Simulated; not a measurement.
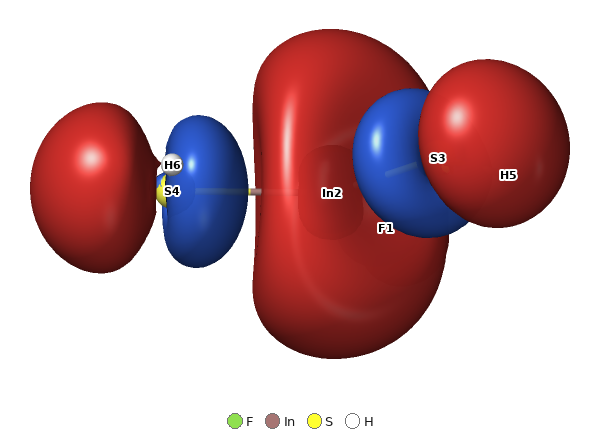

Figure. FH₂InS₂. The LUMO at ±0.06 Å⁻³ᐟ² (red and blue are the two phases), seen from one side.

Geometry: PBE0-D4/def2-SVP; core potentials replace the inner electrons of In.

Method: isolated molecule in a Gaussian basis; Kohn-Sham density functional theory, functional PBE0.

```yaml
atoms:
  - { symbol: F, position_ang: [-0.7774, -2.1306, 0.5042] }
  - { symbol: In, position_ang: [-0.2882, -0.2865, 0.0686] }
  - { symbol: S, position_ang: [2.0630, 0.1002, -0.0424] }
  - { symbol: S, position_ang: [-2.0830, 1.2414, -0.2746] }
  - { symbol: H, position_ang: [2.3222, -1.1924, 0.2625] }
  - { symbol: H, position_ang: [-1.2365, 2.2679, -0.5184] }
```

Question: Describe this orbital and give its energy.

Answer: Its weight (Hirshfeld) is mainly on In2 (about 45 %), S4 (about 20 %), S3 (about 20 %) and F1 (about 10 %); it is symmetric in the molecular plane (an in-plane orbital: σ, lone-pair or in-plane π type). Its energy is −2.36 eV.

Time and hardware: the run behind this (6 atoms in its input) needed 14 s of wall time on 2 threads of Arm Neoverse N1. Launch command: `dft run input.yaml --threads 2 --pin off --max-ram 5220MiB --events-out events.jsonl --progress --plain --runs-dir runs`. The host was shared, and the program was a development build.
